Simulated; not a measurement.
**1T-BiSCl monolayer in a perpendicular field**

What dipole does a perpendicular field induce in the 1T-BiSCl monolayer, and does the gap follow? A positive field points along +c.

Program: an electronic-structure code. Level of theory: plane-wave DFT, PBE-D3(BJ), built-in PAW. Results are calculated unless marked as measured.

### Step 1. The structure

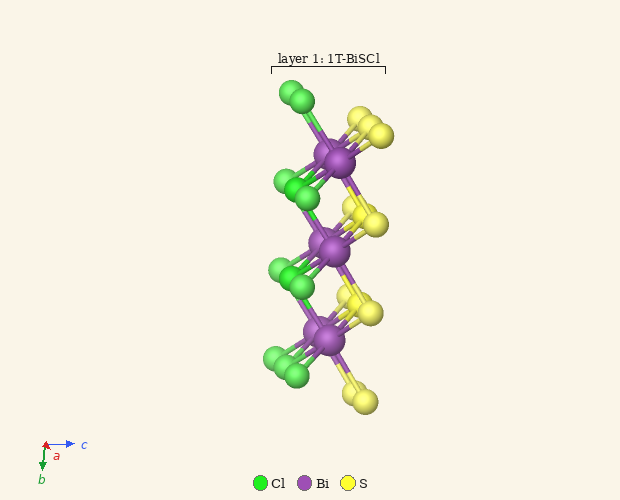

The starting structure, seen from the side, with the c axis across the page (chlorine green, bismuth purple, sulfur yellow). 1×2×1 cells are drawn. Some periodic images of atoms are drawn too.

The cell holds 3 atoms: 1 Cl, 1 Bi and 1 S. Its edges and angles: a = 4.080 Å, b = 4.080 Å, c = 36.609 Å, α = 90.0°, β = 90.0°, γ = 120.0°. Vacuum lies along c.

Coordinates:

```cif
data_structure
_symmetry_space_group_name_H-M 'P 1'
_symmetry_Int_Tables_number 1
_cell_length_a 4.0797
_cell_length_b 4.0797
_cell_length_c 36.6092
_cell_angle_alpha 90.000
_cell_angle_beta 90.000
_cell_angle_gamma 120.000
_cell_volume 527.70
loop_
_atom_site_label
_atom_site_type_symbol
_atom_site_fract_x
_atom_site_fract_y
_atom_site_fract_z
_atom_site_occupancy
Cl1 Cl 0.66667 0.33333 0.46163 1
Bi2 Bi 0.00000 0.00000 0.50104 1
S3 S 0.33333 0.66667 0.53837 1
```

### Step 2. Relaxation

The starting cell is a guess, so the in-plane lattice and the atoms are relaxed first, with the slab cut off from its images along the normal.

The input, input.yaml:

```yaml
crystal:
  lattice:
    - [4.07975, 0.0, 0.0]
    - [-2.039875, 3.5331671411, 0.0]
    - [0.0, 0.0, 36.6092341162]
  atoms:
    - { symbol: Cl, position: [0.6666666667, 0.3333333333, 0.4616321649] }
    - { symbol: Bi, position: [0.0, 0.0, 0.5010370668] }
    - { symbol: S, position: [0.3333333333, 0.6666666667, 0.5383678351] }
  periodic: [true, true, false]
kpoints:
  mp_grid: { grid: [12, 12, 1] }
hamiltonian:
  xc: pbe
  dispersion: d3bj
scf:
  occupations: { method: fermi_dirac, width: 0.05 }
  convergence: { dr2_threshold: 1.0e-09 }
relax:
  f_tol: 0.004
  max_steps: 90
  cell: {}
output:
  write_potential: true
  write_density: true
  volumetric_format: npy
```

The run is started by

```console
> dft run input.yaml --threads 2 --pin off --max-ram 3072MiB --backend cpu --events-out ev --progress --plain --runs-dir out
```

Numbers of over 12 decimals in the logs are rounded to 6 here.

The log of the run:

```text
Warning: relax.cell: scf.convergence.dr2_threshold = 1e-9 eV is looser than the 1.82841564201e-10 eV advised for a relaxation that steers and ends on the stress (1e-10 eV for each atom of the cell: 3, times the square of relax.cell.stress_2d_tol = 0.05 N/m over 12.8 Å (the atoms' height at the walk's start and 5 Å past either face), 3.903e-2 GPa, over a crystal's default 0.05). What an SCF threshold leaves in a stress goes as its square root, and in the free energy as the threshold itself, and one threshold admits the most on a small cell: [figures from the program's tests cut] Set scf.convergence.dr2_threshold to 1.82841564201e-10 eV or tighter. [rest of the remark cut]
Engine: dft, x86_64-unknown-linux-gnu
Pseudopotentials: kind: paw
Pseudopotential: Cl, paw, valence charge 7, recommended cutoff 420 eV (normal), Cl.paw
Pseudopotential: Bi, paw, valence charge 15, recommended cutoff 420 eV (normal), Bi.paw
Pseudopotential: S, paw, valence charge 6, recommended cutoff 420 eV (normal), S.paw
Functional definition: PBE
  parameter kappa = 0.804
  parameter beta = 0.066725
  exchange = pbe_x(kappa = kappa, mu = beta*pi^2/3)
  correlation = pbe_c(beta = beta)
Crystal: 3 atoms, lattice volume = 527.702 Å³
Basis set: ecut = 420 eV, 10287 PW (Γ), exchange–correlation on 60×60×500 points (8 copies of the dense FFT grid, shifted against one another)
Bands: 18, of which v1, the nominal top of the filled ones, is band 14 counted from 1 (13 counted from 0)
Symmetry: 6 space group operations
Space group: P3m1 (ITA 156), of the structure as read, at distance tolerance 8.1e-5 Å
k-points: 19 of 144 (time reversal used)
Non-local potential: Cl, projectors of the file, l = 0: 2, l = 1: 2, l = 2: 2
Non-local potential: Bi, projectors of the file, l = 0: 2, l = 1: 2, l = 2: 2, l = 3: 2
Non-local potential: S, projectors of the file, l = 0: 2, l = 1: 2, l = 2: 2
PAW form: soft (Blöchl's): semilocal exchange-correlation on the pseudo side does not see the compensation charge
PAW one-centre angular grid: Cl, 110 points (default); XC on 64 Gauss nodes
PAW one-centre angular grid: Bi, 590 points (default); XC on 64 Gauss nodes
PAW one-centre angular grid: S, 110 points (default); XC on 64 Gauss nodes
Initial density: superposition of atomic densities (neutral atoms: chi_scale 0, normalization atom), corrected by the library's trained network
Initial wavefunctions: pseudopotential atomic-orbital guess
Functional: x = pbe(κ = 0.804, μ = 0.219515), c = pbe(β = 0.066725)
SCF iter   1: F=—  HF=-14380.426204 eV  |F-HF|=—  |Δ(HF+E_count)|=         —  Δρ=5.20e-4  dr2=1.74e-2  ethr=1.77e-3  ⟨swp⟩=16.3  Hψ=3353  notcnv=0
preconditioner: auto → Resta (q_TF=auto, 1.672 Å⁻¹)  ε∞=1.5  [insulator: Δε(μ)=1.526 eV  Ē_g=10.118 eV  σ=0.050 eV  W_gap=1.00  n_scr=18 (ndim 8)  ℏωp=6.9 eV  f_vac=0.819  D(μ)=0.00/eV (n_scr^D=0)  ε∞_Penn≈1.5  vacuum switching on, ρ_ref=7.4e-3 e/Å³]
SCF iter   2: F=—  HF=-14380.429447 eV  |F-HF|=—  |Δ(HF+E_count)|=   3.24e-3  Δρ=1.14e-3  dr2=4.41e-2  ethr=6.21e-5  ⟨swp⟩=4.5  Hψ=1014  notcnv=0
SCF iter   3: F=—  HF=-14380.424715 eV  |F-HF|=—  |Δ(HF+E_count)|=   4.73e-3  Δρ=2.85e-4  dr2=3.01e-3  ethr=6.21e-5  ⟨swp⟩=3.6  Hψ=652  notcnv=0
SCF iter   4: F=—  HF=-14380.424639 eV  |F-HF|=—  |Δ(HF+E_count)|=   7.69e-5  Δρ=9.93e-5  dr2=9.09e-5  ethr=1.08e-5  ⟨swp⟩=2.3  Hψ=472  notcnv=0
SCF iter   5: F=—  HF=-14380.424697 eV  |F-HF|=—  |Δ(HF+E_count)|=   5.89e-5  Δρ=2.96e-5  dr2=5.65e-6  ethr=3.25e-7  ⟨swp⟩=3.4  Hψ=766  notcnv=0
SCF iter   6: F=—  HF=-14380.424700 eV  |F-HF|=—  |Δ(HF+E_count)|=   2.75e-6  Δρ=9.68e-6  dr2=5.20e-7  ethr=2.02e-8  ⟨swp⟩=3.4  Hψ=683  notcnv=0
SCF iter   7: F=—  HF=-14380.424683 eV  |F-HF|=—  |Δ(HF+E_count)|=   1.68e-5  Δρ=2.69e-6  dr2=4.49e-8  ethr=1.86e-9  ⟨swp⟩=3.1  Hψ=716  notcnv=0
SCF iter   8: F=—  HF=-14380.424683 eV  |F-HF|=—  |Δ(HF+E_count)|=   4.25e-8  Δρ=8.84e-7  dr2=2.94e-9  ethr=1.60e-10  ⟨swp⟩=3.5  Hψ=758  notcnv=0
SCF iter   9: F=-14380.424683 eV  HF=-14380.424683 eV  |F-HF|=1.26e-9  |Δ(HF+E_count)|=   2.20e-8  Δρ=1.88e-7  dr2=1.73e-10  ethr=3.57e-12  ⟨swp⟩=12.5  Hψ=2852  notcnv=0
SCF 1 converged in 9 iterations: F = -14380.424683 eV  dr2 = 1.73e-10
  greatest PAW one-centre occupation: 0.990 electrons in one spin orbital (limit 2), on the Bi atom at site 1 (counted from 0), in its partial waves of l = 2
relax step   1: F+E_penalty+E_count = -14380.42468345 eV  Δ(F+E_penalty+E_count) = +0.000e0 eV  max|allowed force component| = 1.504e0 eV/Å  Δτ_max = 0.0000 Å  P = +2.147 N/m  Ω = 527.702 Å³  fix = [c, alpha, beta]  reactions: c +0.000 N/m  (9 SCF iters, accepted)
Crystal: 3 atoms, lattice volume = 530.559 Å³
Basis set: ecut = 420 eV, 10299 PW (Γ), exchange–correlation on 60×60×500 points (8 copies of the dense FFT grid, shifted against one another)
Initial density: handed on by an earlier stage of this run
Initial wavefunctions: those handed on with the density
iter 1 solved again at ethr=1.50e-3 eV; its pass at ethr=3.10e-3 eV (dr2=4.20e-1 eV) is discarded
SCF iter   1: F=—  HF=-14380.712623 eV  |F-HF|=—  |Δ(HF+E_count)|=         —  Δρ=2.96e-3  dr2=4.38e-1  ethr=1.50e-3  ⟨swp⟩=1.5  Hψ=2625  notcnv=0
preconditioner: auto → Resta (q_TF=auto, 1.671 Å⁻¹)  ε∞=1.5  [insulator: Δε(μ)=1.590 eV  Ē_g=9.779 eV  σ=0.050 eV  W_gap=1.00  n_scr=18 (ndim 8)  ℏωp=6.8 eV  f_vac=0.813  D(μ)=0.00/eV (n_scr^D=0)  ε∞_Penn≈1.5  vacuum switching on, ρ_ref=6.9e-3 e/Å³]
SCF iter   2: F=—  HF=-14380.812148 eV  |F-HF|=—  |Δ(HF+E_count)|=   9.95e-2  Δρ=6.51e-3  dr2=1.48e0  ethr=1.50e-3  ⟨swp⟩=5.8  Hψ=1221  notcnv=0  recentre
SCF iter   3: F=—  HF=-14380.652820 eV  |F-HF|=—  |Δ(HF+E_count)|=   1.59e-1  Δρ=1.33e-3  dr2=4.35e-2  ethr=1.50e-3  ⟨swp⟩=4.8  Hψ=961  notcnv=0
SCF iter   4: F=—  HF=-14380.645321 eV  |F-HF|=—  |Δ(HF+E_count)|=   7.50e-3  Δρ=5.07e-4  dr2=1.27e-3  ethr=1.55e-4  ⟨swp⟩=4.1  Hψ=721  notcnv=0
SCF iter   5: F=—  HF=-14380.645515 eV  |F-HF|=—  |Δ(HF+E_count)|=   1.93e-4  Δρ=1.59e-4  dr2=1.11e-4  ethr=4.53e-6  ⟨swp⟩=3.2  Hψ=692  notcnv=0
SCF iter   6: F=—  HF=-14380.645512 eV  |F-HF|=—  |Δ(HF+E_count)|=   2.28e-6  Δρ=7.69e-5  dr2=1.78e-5  ethr=3.97e-7  ⟨swp⟩=2.8  Hψ=604  notcnv=0
SCF iter   7: F=—  HF=-14380.645501 eV  |F-HF|=—  |Δ(HF+E_count)|=   1.17e-5  Δρ=1.19e-5  dr2=1.66e-6  ethr=6.35e-8  ⟨swp⟩=3.3  Hψ=720  notcnv=0
SCF iter   8: F=—  HF=-14380.645489 eV  |F-HF|=—  |Δ(HF+E_count)|=   1.20e-5  Δρ=4.03e-6  dr2=8.32e-8  ethr=5.93e-9  ⟨swp⟩=2.9  Hψ=582  notcnv=0
SCF iter   9: F=—  HF=-14380.645489 eV  |F-HF|=—  |Δ(HF+E_count)|=   8.15e-9  Δρ=1.20e-6  dr2=5.99e-9  ethr=2.97e-10  ⟨swp⟩=2.9  Hψ=709  notcnv=0
[...]
SCF iter   2: F=—  HF=-14380.659107 eV  |F-HF|=—  |Δ(HF+E_count)|=   3.40e-3  Δρ=1.44e-3  dr2=7.11e-2  ethr=8.70e-5  ⟨swp⟩=5.7  Hψ=858  notcnv=0  defer=1  recentre
SCF iter   3: F=—  HF=-14380.652691 eV  |F-HF|=—  |Δ(HF+E_count)|=   6.42e-3  Δρ=6.23e-4  dr2=7.99e-3  ethr=8.70e-5  ⟨swp⟩=5.3  Hψ=888  notcnv=0
SCF iter   4: F=—  HF=-14380.651383 eV  |F-HF|=—  |Δ(HF+E_count)|=   1.31e-3  Δρ=1.77e-4  dr2=1.53e-4  ethr=2.85e-5  ⟨swp⟩=2.0  Hψ=479  notcnv=0
SCF iter   5: F=—  HF=-14380.651415 eV  |F-HF|=—  |Δ(HF+E_count)|=   3.20e-5  Δρ=6.53e-5  dr2=2.02e-5  ethr=5.48e-7  ⟨swp⟩=3.4  Hψ=815  notcnv=0
SCF iter   6: F=—  HF=-14380.651414 eV  |F-HF|=—  |Δ(HF+E_count)|=   1.49e-6  Δρ=1.63e-5  dr2=2.28e-6  ethr=7.21e-8  ⟨swp⟩=3.5  Hψ=712  notcnv=0
SCF iter   7: F=—  HF=-14380.651397 eV  |F-HF|=—  |Δ(HF+E_count)|=   1.67e-5  Δρ=3.95e-6  dr2=1.51e-7  ethr=8.13e-9  ⟨swp⟩=3.0  Hψ=725  notcnv=0
SCF iter   8: F=—  HF=-14380.651397 eV  |F-HF|=—  |Δ(HF+E_count)|=   5.29e-8  Δρ=1.31e-6  dr2=1.27e-8  ethr=5.39e-10  ⟨swp⟩=3.3  Hψ=662  notcnv=0
SCF iter   9: F=-14380.651397 eV  HF=-14380.651397 eV  |F-HF|=5.48e-10  |Δ(HF+E_count)|=   5.82e-9  Δρ=3.53e-7  dr2=7.14e-10  ethr=3.57e-12  ⟨swp⟩=11.5  Hψ=3460  notcnv=0
SCF 3 converged in 9 iterations: F = -14380.651397 eV  dr2 = 7.14e-10
relax step   3: F+E_penalty+E_count = -14380.65139729 eV  Δ(F+E_penalty+E_count) = -5.909e-3 eV  max|allowed force component| = 3.450e-1 eV/Å  Δτ_max = 0.0781 Å  P = -0.832 N/m  Ω = 520.311 Å³  energy of the carried Pulay correction = +1.460e-4 eV  fix = [c, alpha, beta]  reactions: c -0.000 N/m  (9 SCF iters, accepted)
[...]
relax step   4: F+E_penalty+E_count = -14380.66119840 eV  Δ(F+E_penalty+E_count) = -9.801e-3 eV  max|allowed force component| = 5.682e-2 eV/Å  Δτ_max = 0.0228 Å  P = -0.419 N/m  Ω = 518.373 Å³  energy of the carried Pulay correction = +1.847e-4 eV  fix = [c, alpha, beta]  reactions: c -0.000 N/m  (9 SCF iters, accepted)
[...]
relax step   5: F+E_penalty+E_count = -14380.66342416 eV  Δ(F+E_penalty+E_count) = -2.226e-3 eV  max|allowed force component| = 2.294e-2 eV/Å  Δτ_max = 0.0067 Å  P = -0.108 N/m  Ω = 513.382 Å³  energy of the carried Pulay correction = +2.848e-4 eV  fix = [c, alpha, beta]  reactions: c -0.000 N/m  (8 SCF iters, accepted)
[...]
relax step   6: F+E_penalty+E_count = -14380.66374177 eV  Δ(F+E_penalty+E_count) = -3.176e-4 eV  max|allowed force component| = 3.241e-3 eV/Å  Δτ_max = 0.0052 Å  P = -0.014 N/m  Ω = 511.170 Å³  energy of the carried Pulay correction = +3.295e-4 eV  fix = [c, alpha, beta]  reactions: c -0.000 N/m  (7 SCF iters, accepted)
Basis set: ecut = 420 eV, 10059 PW (Γ), exchange–correlation on 54×54×500 points (8 copies of the dense FFT grid, shifted against one another)
Initial wavefunctions: pseudopotential atomic-orbital guess (no wavefunctions were taken with the density)
iter 1 solved again at ethr=2.04e-6 eV; its pass at ethr=3.10e-3 eV (dr2=5.70e-4 eV) is discarded
SCF iter   1: F=—  HF=-14380.663465 eV  |F-HF|=—  |Δ(HF+E_count)|=         —  Δρ=1.32e-5  dr2=1.72e-7  ethr=2.04e-6  ⟨swp⟩=4.7  Hψ=4472  notcnv=0
eigensolver tolerance schedule: the retry pair's looser diagonalisation over-reported the residual by 3315.78 of it (diagonalisation noise at an unbounded share of the residual, at the tolerance the schedule requests for it); recorded, not acted on — ethr = c·dr2/N_el stays at c = 1.0e-1
preconditioner: auto → Resta (q_TF=auto, 1.681 Å⁻¹)  ε∞=1.5  [insulator: Δε(μ)=1.888 eV  Ē_g=9.708 eV  σ=0.050 eV  W_gap=1.00  n_scr=18 (ndim 8)  ℏωp=7.0 eV  f_vac=0.810  D(μ)=0.00/eV (n_scr^D=0)  ε∞_Penn≈1.5  vacuum switching on, ρ_ref=6.8e-3 e/Å³]
SCF iter   2: F=—  HF=-14380.663441 eV  |F-HF|=—  |Δ(HF+E_count)|=   2.45e-5  Δρ=6.37e-6  dr2=6.15e-8  ethr=6.14e-10  ⟨swp⟩=5.9  Hψ=1337  notcnv=0
SCF iter   3: F=—  HF=-14380.663441 eV  |F-HF|=—  |Δ(HF+E_count)|=   6.54e-8  Δρ=3.44e-6  dr2=2.70e-7  ethr=2.20e-10  ⟨swp⟩=3.2  Hψ=699  notcnv=0  recentre
SCF iter   4: F=—  HF=-14380.663441 eV  |F-HF|=—  |Δ(HF+E_count)|=   2.20e-8  Δρ=1.06e-6  dr2=3.03e-9  ethr=2.20e-10  ⟨swp⟩=2.8  Hψ=606  notcnv=0
SCF iter   5: F=-14380.663441 eV  HF=-14380.663441 eV  |F-HF|=1.27e-10  |Δ(HF+E_count)|=   1.16e-9  Δρ=3.86e-7  dr2=2.18e-10  ethr=3.57e-12  ⟨swp⟩=16.9  Hψ=3377  notcnv=0
SCF 7 converged in 5 iterations: F = -14380.663441 eV  dr2 = 2.18e-10
relax step   7: F+E_penalty+E_count = -14380.66344073 eV  Δ(F+E_penalty+E_count) = +3.010e-4 eV  max|allowed force component| = 3.218e-3 eV/Å  Δτ_max = 0.0000 Å  P = -0.015 N/m  Ω = 511.170 Å³  fix = [c, alpha, beta]  reactions: c -0.000 N/m  stress off target by 1.46e-2 N/m on what of the cell is left free  SCF on the basis re-selected at this cell (its energy is not comparable with the rows above)  (5 SCF iters)
basis re-selected at this cell: Δ(F+E_penalty+E_count) = +3.010e-4 eV, ΔP = -0.001 N/m vs the last step (what re-selecting the basis moved, of the pressure what is left beyond the Pulay correction that the steps carried, after the strain that the cell walked since its last selection, with what the two solves' SCF thresholds leave and, on support functions, any second-order correction that the steps lacked; it is no measure of the basis error at this ecutwfc). The dense FFT grid was sized anew with the basis: this SCF ran on 27×27×250 points, the steps before it on 30×30×250, so part of this shift can come from that change (see relax.cell in the input reference). [rest of the remark cut]
SCF converged after 5 iterations
Free energy (F): -14380.663441 eV
Harris-Foulkes:  -14380.663441 eV  (|F-HF|=1.27e-10)
Internal energy: -14380.663441 eV  (E = F + TS)
E sigma→0 (E₀):  -14380.663441 eV
Fermi energy:    -5.833647 eV
--- Per-component energies (eV) ---
  E_band       = -507.058037
  E_kinetic    = 566.831746
  E_local      = -41274.810965  (includes V_loc(G=0)·N_el)
  E_nonlocal   = 619.763875
  E_hartree    = 20110.845151
  E_xc         = -355.692823
  E_vxc        = -353.478689  (∫ρ·V_xc dr)
  E_paw        = -11921.765381  (= ΣΔE_a)
  E_vpaw       = -287.054551  (= ΣTr[D̂ρ^β])
  E_aug_tail   = -0.000334  (compensation charges beyond the density's cutoff)
  E_ewald      = 17874.781096
  E_disp       = -0.615806  (pairwise vdW)
  E_smearing   = -0.000000  (= −TS)
  E_closure    = 0.000000  (closes the sum)
  Σ components = -14380.663441   (vs F -14380.663441, Δ=0.00e0)
--- Forces (eV/Å), atoms counted from 1 ---
  atom   1  Cl     0.00000000    -0.00000000    -0.00319417
  atom   2  Bi     0.00000000    -0.00000000     0.00321754
  atom   3  S     -0.00000000     0.00000000    -0.00002494
  max |Σ_I F_I| component: 1.57e-6 eV/Å
--- 2D stress c σ (N/m, compression-positive) ---
       -0.014649       0.000000      -0.000000
        0.000000      -0.014649       0.000000
       -0.000000       0.000000      -0.000000
  P = ½ c Tr σ = -0.0146 N/m
--- Band table (eV; the first three rows and the last of 19) ---
  k-point 0: bands = [... 10 lower, -8.6047, -7.7638, -7.7638, -7.1512, -4.9669, -3.4681, -3.4681, -0.6028]
  k-point 1: bands = [... 10 lower, -8.6212, -8.0264, -7.7956, -6.9702, -4.6904, -3.5351, -3.3621, -0.5011]
  k-point 2: bands = [... 10 lower, -8.8719, -8.1919, -7.8714, -6.8632, -4.2789, -3.3920, -3.1061, -0.2895]
  k-point 18: bands = [... 10 lower, -10.0427, -8.4290, -8.0591, -7.1460, -3.0301, -2.5878, -2.1385, 1.1792]
--- Relaxed structure (6 steps of the walk, 6 accepted, 1 SCFs on fresh bases) ---
  F+E_penalty+E_count = -14380.66344073 eV   max|allowed force component| = 3.218e-3 eV/Å   (the final SCF, on the basis selected at the relaxed cell)
  cell:  # Å, volume = 511.1699 Å³
    - [4.015337, 0, 0]
    - [-2.007669, 3.477384, 0]
    - [0, 0, 36.6092341162]
  atoms:
    - { symbol: Cl, position: [0.666667, 0.333333, 0.454880] }
    - { symbol: Bi, position: [3.4546397124058725e-18, 0, 0.503367] }
    - { symbol: S, position: [0.333333, 0.666667, 0.542790] }
```

The job ended after 38 s (2 threads of Intel Xeon 6975P-C (Granite Rapids), shared host; peak memory 0.76 GiB).

The steps of the relaxation:

```tsv
step	energy less that of the first step (eV)	largest force component (eV/Å)	volume (Å³)
1	0.0000	1.5042	527.70
2	-0.2208	0.2178	530.56
3	-0.2267	0.3450	520.31
4	-0.2365	0.0568	518.37
5	-0.2387	0.0229	513.38
6	-0.2391	0.0032	511.17
7*	-0.2388	0.0032	511.17
```

Relaxation steps marked * repeat the geometry before them on a plane-wave basis chosen anew for their cell, so energy and pressure can jump there.

Forces are held to the 6 operations that the run works with; a distortion that breaks them can't arise in this run.

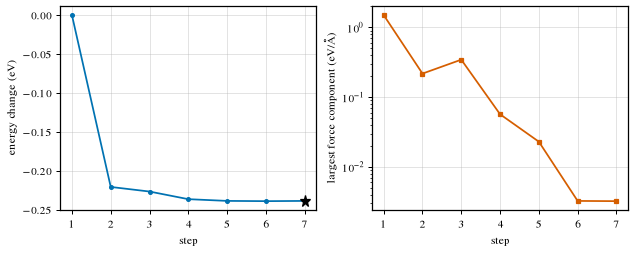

Energy and largest force along the relaxation. Stars mark steps on a basis chosen anew.

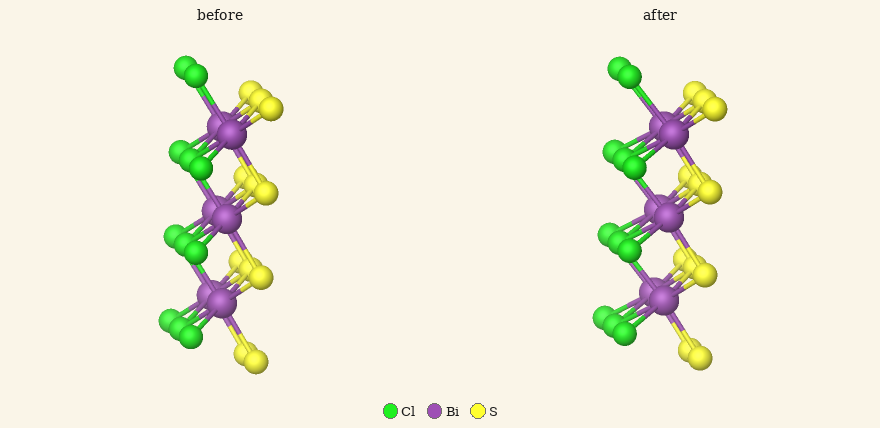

Before and after, at one scale.

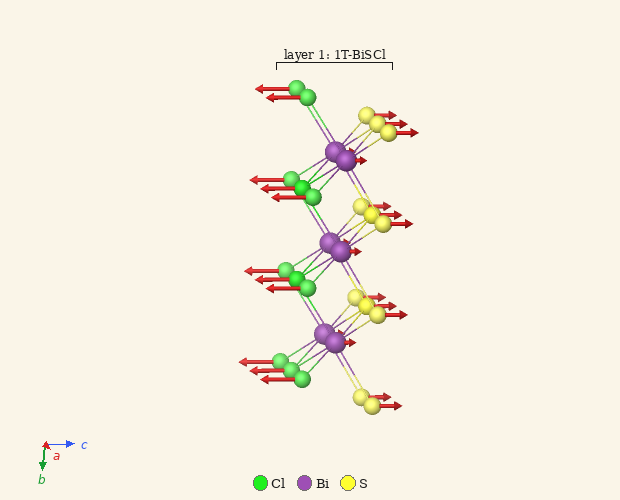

Displacements in the relaxation, exaggerated, measured against the changing cell; the longest in the cell stands for 0.25 Å. 1×2×1 cells are drawn. Some periodic images of atoms are drawn too.

```tsv
cell as run	before	after	change
a (Å)	4.080	4.015	-1.6 %
b (Å)	4.080	4.015	-1.6 %
```

The atoms that moved most (Å, along periodic axes as changes of fractional coordinates times the final cell, across vacuum about the mean position):

```tsv
atom	dx	dy	dz	length
Cl1	0.000	0.000	-0.247	0.247
S3	0.000	0.000	0.162	0.162
Bi2	0.000	0.000	0.085	0.085
```

Final coordinates:

```xyz
3
Lattice="4.0153 0.0000 0.0000 -2.0077 3.4774 0.0000 0.0000 0.0000 36.6092" Properties=species:S:1:pos:R:3
Cl    2.0077    1.1591   16.6528
Bi    0.0000    0.0000   18.4279
S     0.0000    2.3183   19.8711
```

This step gave:

```
gap on the k-mesh : 1.888 eV
```

The lattice constant a goes from 4.080 to 4.015 Å.

(Continued in part 2 of 2.)

[Logs are printed without paths, hosts, clocks, repeated set-up lines and the standing remarks that a program may print on its own settings, such as how far it seeks lower states.]

[Hosts, paths, dates, database ids (printed as entryN), source tags and the programs' standing remarks are cut or masked in the printed files.]

[Maps of the electrostatic potential energy from the program leave out the sawtooth potential of an applied field or a dipole correction, so their vacuum need not be flat; planar profiles and work functions include it.]
